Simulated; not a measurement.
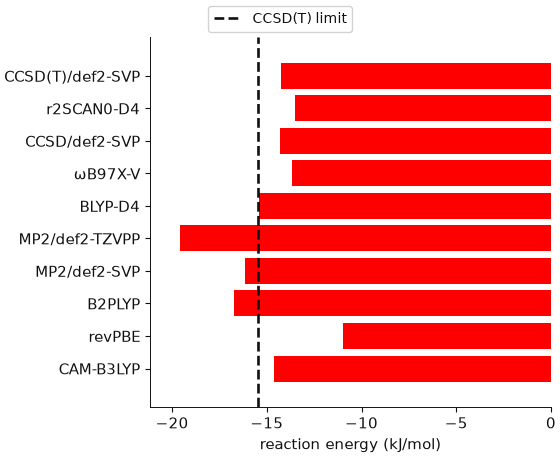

Electronic reaction energy of Ge₃SiH₁₀ ([SiH3][GeH2][GeH2][GeH3]) + GeH₄ ([GeH4]) → Ge₄H₁₀ ([GeH3][GeH2][GeH2][GeH3]) + SiH₄ ([SiH4]) (SMILES in brackets) at several levels (functionals in def2-TZVPP unless a basis is named), isolated molecules at PBE0-D4 triple-zeta geometries, minima by their frequencies, no zero-point or thermal terms. The line is frozen-core CCSD(T) at the basis limit (MP2 extrapolated from triple and quadruple zeta, plus CCSD(T) less MP2 in a smaller set). B2PLYP holds a correlation term that converges slowly with the basis, so part of the distance to the limit is basis error. No dispersion term is added to B2PLYP, revPBE and CAM-B3LYP. The distance of CCSD(T)/def2-SVP, CCSD/def2-SVP, MP2/def2-TZVPP and MP2/def2-SVP to the limit includes basis error.

### Which level comes closest to the line (CCSD(T) limit), and which misses most?

Closest BLYP-D4 (−15.4 kJ/mol), against −15.4 kJ/mol; farthest revPBE (−11.0 kJ/mol).

### What range do the values span, the line included?

From −19.6 kJ/mol (MP2/def2-TZVPP) to −11.0 kJ/mol (revPBE).

Note: no scalar relativity up to krypton; outer-core shells are correlated without core-valence functions, which makes the correlated values less sure; one conformer of each flexible molecule.
